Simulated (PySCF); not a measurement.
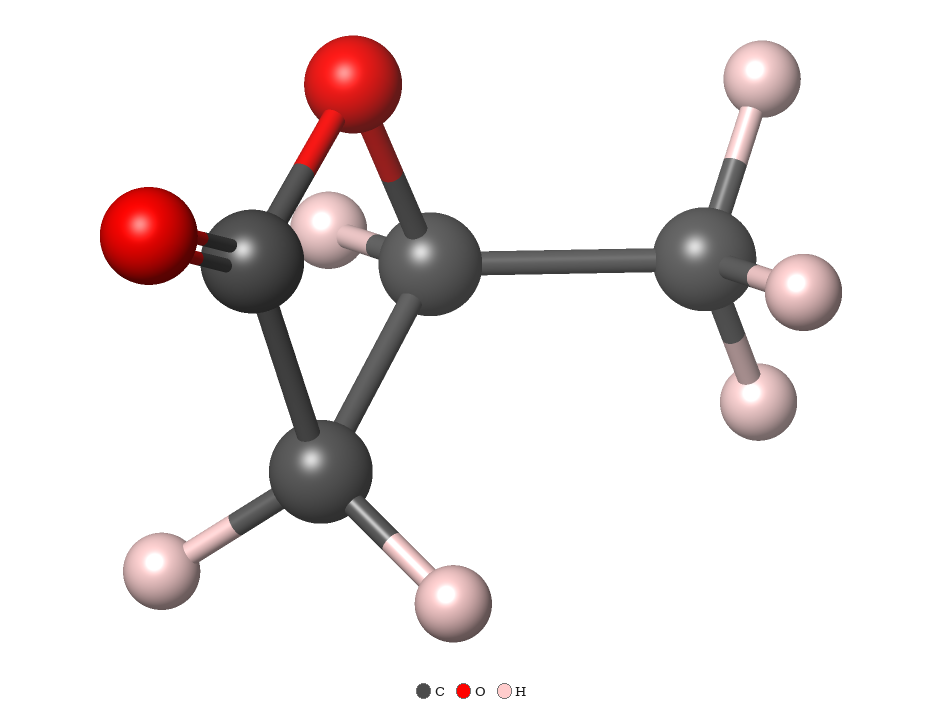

Source: calculation with PySCF.

Give the formula.

Answer. C4H6O2, 12 atoms: 4 carbon, 6 hydrogen and 2 oxygen.

Count the bonded pairs by element.

Answer. 6 C–H, 3 C–C, 3 C–O.

Give a SMILES string for it.

Answer. C[C@H]1CC(=O)O1

Run time: the PBE0-D3(BJ)/def2-SVP geometry optimisation behind this (12 atoms in its input) needed 34 s of wall time on one thread (processor not recorded).
